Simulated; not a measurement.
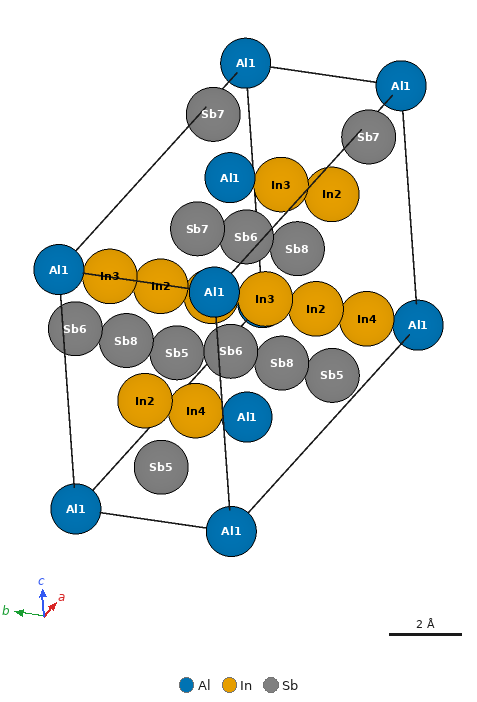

Fig. 1: The structure as given in the input (spheres-only view of the cell 2 times as large as that of the calculation, set on its symmetry axes, seen at an oblique angle; atoms are numbered from 1 in the order of the input). An atom can appear more than once, as a periodic image.

## AlIn3Sb4: geometry relaxation (part 1 of 2)

System: AlIn3Sb4 (8 atoms in the cell).
Method: DFT, r2SCAN, plane waves, PAW, no spin polarisation.

The structure was built on a prototype by a generator; it need not be a known phase. The geometry comes from this level: PBE. Figures and captions count atoms from 1; the log counts them from 0 in places.

Input
```yaml
crystal:
  lattice:
    - [7.6558538874, -2.3096692675, 0.0003951539]
    - [7.6558538874, 2.3096692675, 0.0003951539]
    - [-1.3915670109, 0.0, 7.8718170745]
  atoms:
    - { symbol: Al, position: [0.0005154731, 0.0005154731, 0.000143313] }
    - { symbol: In, position: [0.5001114015, 0.5001114015, 0.4996815171] }
    - { symbol: In, position: [0.2515388356, 0.2515388356, 0.7550285443] }
    - { symbol: In, position: [0.7476025899, 0.7476025899, 0.2448790366] }
    - { symbol: Sb, position: [0.5571162663, 0.5571162663, 0.1725853666] }
    - { symbol: Sb, position: [0.0613825828, 0.0613825828, 0.7003166015] }
    - { symbol: Sb, position: [0.8214269844, 0.8214269844, 0.9407498269] }
    - { symbol: Sb, position: [0.3103058664, 0.3103058664, 0.436615794] }
kpoints:
  mp_grid: { grid: [6, 6, 4] }
hamiltonian:
  xc: r2scan
scf:
  occupations: { method: fermi_dirac, width: 0.02 }
relax:
  f_tol: 0.005
  cell: {}
```

Command:
```bash
dft run input.yaml --threads 4 --pin off --max-ram 6451MiB --backend cpu --events-out ev --progress --plain --runs-dir out
```

The program's output
```
Engine: dft, x86_64-unknown-linux-gnu
Pseudopotentials: kind: paw
Pseudopotential: Al, paw, valence charge 3, recommended cutoff 500 eV (meta_gga), Al.paw
Pseudopotential: In, paw, valence charge 13, recommended cutoff 500 eV (meta_gga), In.paw
Pseudopotential: Sb, paw, valence charge 15, recommended cutoff 500 eV (meta_gga), Sb.paw
Functional definition: r2SCAN
  parameter k0 = 0.174
  parameter k1 = 0.065
  parameter a1 = 4.9479
  exchange = r2scan_x(k0 = k0, k1 = k1, a1 = a1)
  correlation = r2scan_c
Crystal: 8 atoms, lattice volume = 278.389 Å³
Basis set: ecut = 500 eV, 7119 PW (Γ), exchange–correlation on 240×240×240 points (64 copies of the dense FFT grid, shifted against one another)
Bands: 62, of which v1, the nominal top of the filled ones, is band 51 counted from 1 (50 counted from 0)
Symmetry: 2 space group operations
Space group: Cm (ITA 8), of the structure as read, at distance tolerance 6.5e-5 Å
k-points: 47 of 144 (time reversal used)
Non-local potential: Al, projectors of the file, l = 0: 2, l = 1: 2, l = 2: 1
Non-local potential: In, projectors of the file, l = 0: 2, l = 1: 2, l = 2: 2, l = 3: 2
Non-local potential: Sb, projectors of the file, l = 0: 2, l = 1: 2, l = 2: 2, l = 3: 2
PAW form: soft (Blöchl's): semilocal exchange-correlation on the pseudo side does not see the compensation charge
PAW frozen core: Al, regenerated for the run's functional (the file was generated under x = pbe(κ = 0.804, μ = 0.2195149727645171), c = pbe(β = 0.06672455060314922))
PAW frozen core: In, regenerated for the run's functional (the file was generated under x = pbe(κ = 0.804, μ = 0.2195149727645171), c = pbe(β = 0.06672455060314922))
PAW frozen core: Sb, regenerated for the run's functional (the file was generated under x = pbe(κ = 0.804, μ = 0.2195149727645171), c = pbe(β = 0.06672455060314922))
PAW one-centre angular grid: Al, 302 points (default); XC on 160 Gauss nodes
PAW one-centre angular grid: In, 590 points (default); XC on 289 of its mesh's 2783 points in the sphere
PAW one-centre angular grid: Sb, 590 points (default); XC on 160 Gauss nodes
Initial density: superposition of atomic densities (neutral atoms: chi_scale 0, normalization atom), corrected by the library's trained network
Initial wavefunctions: pseudopotential atomic-orbital guess
Functional: x = r2scan, c = r2scan; τ floored in thin density (d = 2e-4 eV/Å³)
SCF iter   1: F=—  HF=-43374.264104 eV  |F-HF|=—  |Δ(HF+E_count)|=         —  Δρ=5.53e-3  dr2=6.53e-2  dr2_τ=2.20e-2  ethr=1.77e-3  ⟨swp⟩=7.3  Hψ=12430  notcnv=0  defer=10
preconditioner: auto → Resta (q_TF=auto, 2.308 Å⁻¹)  ε∞=2.8  [insulator: Δε(μ)=0.199 eV  Ē_g=12.966 eV  σ=0.020 eV  W_gap=0.99  n_scr=58 (ndim 8)  ℏωp=17.5 eV  f_vac=0.099  D(μ)=0.01/eV (n_scr^D=0)  ε∞_Penn≈2.8]
SCF iter   2: F=—  HF=-43374.288349 eV  |F-HF|=—  |Δ(HF+E_count)|=   2.42e-2  Δρ=2.32e-3  dr2=1.19e-2  dr2_τ=2.24e-4  ethr=6.40e-5  ⟨swp⟩=3.0  Hψ=5331  notcnv=0  defer=251
SCF iter   3: F=—  HF=-43374.288100 eV  |F-HF|=—  |Δ(HF+E_count)|=   2.49e-4  Δρ=7.24e-4  dr2=1.34e-3  dr2_τ=2.64e-5  ethr=1.16e-5  ⟨swp⟩=2.0  Hψ=3390  notcnv=0  defer=157
automatic band count: iteration 3 solves 60 bands in place of 62: the levels show a gap, and the empty bands left out lie too high to hold charge; the band table lists the bands solved (type scf.n_extra_bands for more)
SCF iter   4: F=—  HF=-43374.288244 eV  |F-HF|=—  |Δ(HF+E_count)|=   1.43e-4  Δρ=1.18e-4  dr2=7.49e-5  dr2_τ=3.56e-6  ethr=1.31e-6  ⟨swp⟩=2.0  Hψ=3379  notcnv=0  defer=157
SCF iter   5: F=—  HF=-43374.288249 eV  |F-HF|=—  |Δ(HF+E_count)|=   5.41e-6  Δρ=4.66e-5  dr2=8.46e-6  dr2_τ=2.92e-7  ethr=7.34e-8  ⟨swp⟩=2.1  Hψ=4180  notcnv=0  defer=157
SCF iter   6: F=—  HF=-43374.288253 eV  |F-HF|=—  |Δ(HF+E_count)|=   3.90e-6  Δρ=1.04e-5  dr2=5.66e-7  dr2_τ=1.36e-8  ethr=8.30e-9  ⟨swp⟩=2.0  Hψ=4120  notcnv=0  defer=157
SCF iter   7: F=-43374.288253 eV  HF=-43374.288253 eV  |F-HF|=1.28e-8  |Δ(HF+E_count)|=   1.94e-7  Δρ=3.41e-6  dr2=4.12e-8  dr2_τ=8.58e-10  ethr=9.80e-11  ⟨swp⟩=5.0  Hψ=9994  notcnv=0
SCF 1 converged in 7 iterations: F = -43374.288253 eV  dr2 = 4.12e-8
  greatest PAW one-centre occupation: 0.993 electrons in one spin orbital (limit 2), on the Sb atom at site 6 (counted from 0), in its partial waves of l = 2
relax step   1: F+E_penalty+E_count = -43374.28825312 eV  Δ(F+E_penalty+E_count) = +0.000e0 eV  max|allowed force component| = 5.186e-2 eV/Å  Δτ_max = 0.0000 Å  P = -1.454 GPa  Ω = 278.389 Å³  (7 SCF iters, dr2 threshold 1.00e-7 eV, accepted)
Crystal: 8 atoms, lattice volume = 262.037 Å³
Basis set: ecut = 500 eV, 6683 PW (Γ), exchange–correlation on 240×240×240 points (64 copies of the dense FFT grid, shifted against one another)
Initial density: handed on by an earlier stage of this run
Initial wavefunctions: those handed on with the density
iter 1 solved again at ethr=1.00e-5 eV; its pass at ethr=3.10e-3 eV (dr2=1.02e-2 eV) is discarded
SCF iter   1: F=—  HF=-43374.063334 eV  |F-HF|=—  |Δ(HF+E_count)|=         —  Δρ=1.58e-3  dr2=9.56e-3  dr2_τ=1.19e-1  ethr=1.00e-5  ⟨swp⟩=4.0  Hψ=15806  notcnv=0
automatic band count: iteration 1 solves 59 bands in place of 62: the levels show a gap, and the empty bands left out lie too high to hold charge; the band table lists the bands solved (type scf.n_extra_bands for more)
preconditioner: auto → Resta (q_TF=auto, 2.331 Å⁻¹)  ε∞=3.0  [insulator: Δε(μ)=0.527 eV  Ē_g=12.624 eV  σ=0.020 eV  W_gap=1.00  n_scr=54 (ndim 8)  ℏωp=18.1 eV  f_vac=0.057  D(μ)=0.00/eV (n_scr^D=0)  ε∞_Penn≈3.0]
SCF iter   2: F=—  HF=-43374.297846 eV  |F-HF|=—  |Δ(HF+E_count)|=   2.35e-1  Δρ=1.30e-3  dr2=5.28e-3  dr2_τ=4.57e-5  ethr=9.37e-6  ⟨swp⟩=5.3  Hψ=7700  notcnv=0
SCF iter   3: F=—  HF=-43374.298480 eV  |F-HF|=—  |Δ(HF+E_count)|=   6.34e-4  Δρ=5.82e-4  dr2=1.16e-3  dr2_τ=1.03e-5  ethr=5.17e-6  ⟨swp⟩=2.0  Hψ=3209  notcnv=0
SCF iter   4: F=—  HF=-43374.298711 eV  |F-HF|=—  |Δ(HF+E_count)|=   2.30e-4  Δρ=1.81e-4  dr2=1.86e-4  dr2_τ=3.26e-6  ethr=1.14e-6  ⟨swp⟩=2.0  Hψ=3472  notcnv=0
SCF iter   5: F=—  HF=-43374.298697 eV  |F-HF|=—  |Δ(HF+E_count)|=   1.33e-5  Δρ=7.52e-5  dr2=2.20e-5  dr2_τ=3.22e-7  ethr=1.82e-7  ⟨swp⟩=2.1  Hψ=3665  notcnv=0
SCF iter   6: F=—  HF=-43374.298699 eV  |F-HF|=—  |Δ(HF+E_count)|=   1.84e-6  Δρ=4.72e-5  dr2=8.09e-6  dr2_τ=7.69e-8  ethr=2.16e-8  ⟨swp⟩=1.8  Hψ=3436  notcnv=0
SCF iter   7: F=—  HF=-43374.298699 eV  |F-HF|=—  |Δ(HF+E_count)|=   5.16e-9  Δρ=2.74e-5  dr2=2.29e-6  dr2_τ=1.66e-8  ethr=7.93e-9  ⟨swp⟩=2.3  Hψ=4144  notcnv=0
SCF iter   8: F=-43374.298699 eV  HF=-43374.298700 eV  |F-HF|=7.10e-8  |Δ(HF+E_count)|=   2.92e-7  Δρ=1.18e-5  dr2=4.89e-7  dr2_τ=3.61e-9  ethr=7.84e-10  ⟨swp⟩=4.9  Hψ=9264  notcnv=0
SCF 2 converged in 8 iterations: F = -43374.298699 eV  dr2 = 4.89e-7
  greatest PAW one-centre occupation: 0.993 electrons in one spin orbital (limit 2), on the Sb atom at site 7 (counted from 0), in its partial waves of l = 2
relax step   2: F+E_penalty+E_count = -43374.29869945 eV  Δ(F+E_penalty+E_count) = -1.045e-2 eV  max|allowed force component| = 1.641e-1 eV/Å  Δτ_max = 0.0248 Å  P = +1.359 GPa  Ω = 262.037 Å³  energy of the carried Pulay correction = +8.333e-4 eV  (8 SCF iters, dr2 threshold 8.00e-7 eV, accepted)
Crystal: 8 atoms, lattice volume = 269.405 Å³
Basis set: ecut = 500 eV, 6807 PW (Γ), exchange–correlation on 240×240×240 points (64 copies of the dense FFT grid, shifted against one another)
iter 1 solved again at ethr=4.21e-6 eV; its pass at ethr=3.10e-3 eV (dr2=4.29e-3 eV) is discarded
SCF iter   1: F=—  HF=-43374.247232 eV  |F-HF|=—  |Δ(HF+E_count)|=         —  Δρ=1.08e-3  dr2=4.11e-3  dr2_τ=5.12e-2  ethr=4.21e-6  ⟨swp⟩=2.9  Hψ=14575  notcnv=0
automatic band count: iteration 1 solves 59 bands in place of 62: the levels show a gap, and the empty bands left out lie too high to hold charge; the band table lists the bands solved (type scf.n_extra_bands for more)
preconditioner: auto → Resta (q_TF=auto, 2.321 Å⁻¹)  ε∞=3.0  [insulator: Δε(μ)=0.500 eV  Ē_g=12.493 eV  σ=0.020 eV  W_gap=1.00  n_scr=58 (ndim 8)  ℏωp=17.8 eV  f_vac=0.084  D(μ)=0.00/eV (n_scr^D=0)  ε∞_Penn≈3.0]
SCF iter   2: F=—  HF=-43374.331447 eV  |F-HF|=—  |Δ(HF+E_count)|=   8.42e-2  Δρ=8.08e-4  dr2=1.87e-3  dr2_τ=3.11e-5  ethr=4.03e-6  ⟨swp⟩=3.5  Hψ=6433  notcnv=0
SCF iter   3: F=—  HF=-43374.331579 eV  |F-HF|=—  |Δ(HF+E_count)|=   1.32e-4  Δρ=4.18e-4  dr2=4.85e-4  dr2_τ=5.13e-6  ethr=1.83e-6  ⟨swp⟩=1.9  Hψ=3012  notcnv=0
SCF iter   4: F=—  HF=-43374.331661 eV  |F-HF|=—  |Δ(HF+E_count)|=   8.20e-5  Δρ=8.03e-5  dr2=1.98e-5  dr2_τ=8.23e-7  ethr=4.76e-7  ⟨swp⟩=2.0  Hψ=3540  notcnv=0
SCF iter   5: F=—  HF=-43374.331665 eV  |F-HF|=—  |Δ(HF+E_count)|=   3.31e-6  Δρ=4.19e-5  dr2=7.06e-6  dr2_τ=1.21e-7  ethr=1.95e-8  ⟨swp⟩=2.0  Hψ=4226  notcnv=0
SCF iter   6: F=-43374.331665 eV  HF=-43374.331665 eV  |F-HF|=1.96e-7  |Δ(HF+E_count)|=   4.14e-7  Δρ=1.55e-5  dr2=7.89e-7  dr2_τ=2.88e-8  ethr=7.84e-10  ⟨swp⟩=4.0  Hψ=10862  notcnv=0
SCF 3 converged in 6 iterations: F = -43374.331665 eV  dr2 = 7.89e-7
relax step   3: F+E_penalty+E_count = -43374.33166480 eV  Δ(F+E_penalty+E_count) = -3.297e-2 eV  max|allowed force component| = 4.743e-2 eV/Å  Δτ_max = 0.0272 Å  P = -0.048 GPa  Ω = 269.405 Å³  energy of the carried Pulay correction = +4.517e-4 eV  (6 SCF iters, dr2 threshold 8.00e-7 eV, accepted)
Crystal: 8 atoms, lattice volume = 269.505 Å³
Basis set: ecut = 500 eV, 6811 PW (Γ), exchange–correlation on 240×240×240 points (64 copies of the dense FFT grid, shifted against one another)
iter 1 solved again at ethr=6.12e-7 eV; its pass at ethr=3.10e-3 eV (dr2=6.24e-4 eV) is discarded
SCF iter   1: F=—  HF=-43374.326411 eV  |F-HF|=—  |Δ(HF+E_count)|=         —  Δρ=4.08e-4  dr2=6.37e-4  dr2_τ=6.80e-3  ethr=6.12e-7  ⟨swp⟩=2.6  Hψ=11702  notcnv=0
automatic band count: iteration 1 solves 59 bands in place of 62: the levels show a gap, and the empty bands left out lie too high to hold charge; the band table lists the bands solved (type scf.n_extra_bands for more)
preconditioner: auto → Resta (q_TF=auto, 2.320 Å⁻¹)  ε∞=3.0  [insulator: Δε(μ)=0.447 eV  Ē_g=12.501 eV  σ=0.020 eV  W_gap=1.00  n_scr=58 (ndim 8)  ℏωp=17.8 eV  f_vac=0.079  D(μ)=0.00/eV (n_scr^D=0)  ε∞_Penn≈3.0]
SCF iter   2: F=—  HF=-43374.332013 eV  |F-HF|=—  |Δ(HF+E_count)|=   5.60e-3  Δρ=2.80e-4  dr2=2.00e-4  dr2_τ=5.34e-6  ethr=6.12e-7  ⟨swp⟩=3.0  Hψ=5750  notcnv=0
SCF iter   3: F=—  HF=-43374.332020 eV  |F-HF|=—  |Δ(HF+E_count)|=   7.14e-6  Δρ=1.57e-4  dr2=5.83e-5  dr2_τ=7.98e-7  ethr=1.96e-7  ⟨swp⟩=1.0  Hψ=2774  notcnv=0
SCF iter   4: F=—  HF=-43374.332014 eV  |F-HF|=—  |Δ(HF+E_count)|=   6.60e-6  Δρ=1.66e-5  dr2=1.23e-6  dr2_τ=8.53e-8  ethr=5.72e-8  ⟨swp⟩=2.0  Hψ=3460  notcnv=0
SCF iter   5: F=—  HF=-43374.332014 eV  |F-HF|=—  |Δ(HF+E_count)|=   3.53e-7  Δρ=6.98e-6  dr2=2.01e-7  dr2_τ=7.69e-9  ethr=1.20e-9  ⟨swp⟩=2.0  Hψ=5170  notcnv=0
SCF iter   6: F=-43374.332014 eV  HF=-43374.332014 eV  |F-HF|=7.12e-9  |Δ(HF+E_count)|=   8.79e-8  Δρ=2.23e-6  dr2=1.86e-8  dr2_τ=1.05e-9  ethr=1.38e-10  ⟨swp⟩=5.0  Hψ=9544  notcnv=0
SCF 4 converged in 6 iterations: F = -43374.332014 eV  dr2 = 1.86e-8
relax step   4: F+E_penalty+E_count = -43374.33201408 eV  Δ(F+E_penalty+E_count) = -3.493e-4 eV  max|allowed force component| = 2.998e-2 eV/Å  Δτ_max = 0.0135 Å  P = -0.052 GPa  Ω = 269.505 Å³  energy of the carried Pulay correction = +4.466e-4 eV  (6 SCF iters, dr2 threshold 1.41e-7 eV, accepted)
Crystal: 8 atoms, lattice volume = 269.180 Å³
Basis set: ecut = 500 eV, 6795 PW (Γ), exchange–correlation on 240×240×240 points (64 copies of the dense FFT grid, shifted against one another)
iter 1 solved again at ethr=1.20e-7 eV; its pass at ethr=3.10e-3 eV (dr2=1.23e-4 eV) is discarded
SCF iter   1: F=—  HF=-43374.331415 eV  |F-HF|=—  |Δ(HF+E_count)|=         —  Δρ=1.64e-4  dr2=1.19e-4  dr2_τ=1.04e-3  ethr=1.20e-7  ⟨swp⟩=3.0  Hψ=13162  notcnv=0
automatic band count: iteration 1 solves 59 bands in place of 62: the levels show a gap, and the empty bands left out lie too high to hold charge; the band table lists the bands solved (type scf.n_extra_bands for more)
preconditioner: auto → Resta (q_TF=auto, 2.321 Å⁻¹)  ε∞=3.0  [insulator: Δε(μ)=0.456 eV  Ē_g=12.506 eV  σ=0.020 eV  W_gap=1.00  n_scr=58 (ndim 8)  ℏωp=17.8 eV  f_vac=0.078  D(μ)=0.00/eV (n_scr^D=0)  ε∞_Penn≈3.0]
SCF iter   2: F=—  HF=-43374.332334 eV  |F-HF|=—  |Δ(HF+E_count)|=   9.19e-4  Δρ=1.10e-4  dr2=3.44e-5  dr2_τ=9.26e-7  ethr=1.16e-7  ⟨swp⟩=2.9  Hψ=5268  notcnv=0
SCF iter   3: F=—  HF=-43374.332318 eV  |F-HF|=—  |Δ(HF+E_count)|=   1.52e-5  Δρ=6.33e-5  dr2=1.03e-5  dr2_τ=1.44e-7  ethr=3.37e-8  ⟨swp⟩=1.2  Hψ=2789  notcnv=0
SCF iter   4: F=—  HF=-43374.332319 eV  |F-HF|=—  |Δ(HF+E_count)|=   1.04e-6  Δρ=7.70e-6  dr2=2.31e-7  dr2_τ=1.70e-8  ethr=1.01e-8  ⟨swp⟩=2.0  Hψ=3508  notcnv=0
SCF iter   5: F=-43374.332319 eV  HF=-43374.332319 eV  |F-HF|=8.52e-9  |Δ(HF+E_count)|=   5.51e-8  Δρ=3.18e-6  dr2=3.97e-8  dr2_τ=1.32e-9  ethr=5.51e-11  ⟨swp⟩=5.1  Hψ=10907  notcnv=0
SCF 5 converged in 5 iterations: F = -43374.332319 eV  dr2 = 3.97e-8
```

Timing: the r2SCAN relaxation behind this (8 atoms in its input) took 86 s of wall time on 4 threads of Intel Xeon 6975P-C (Granite Rapids), with a peak memory of 1.9 GiB. The host was shared, and the program was a development build.
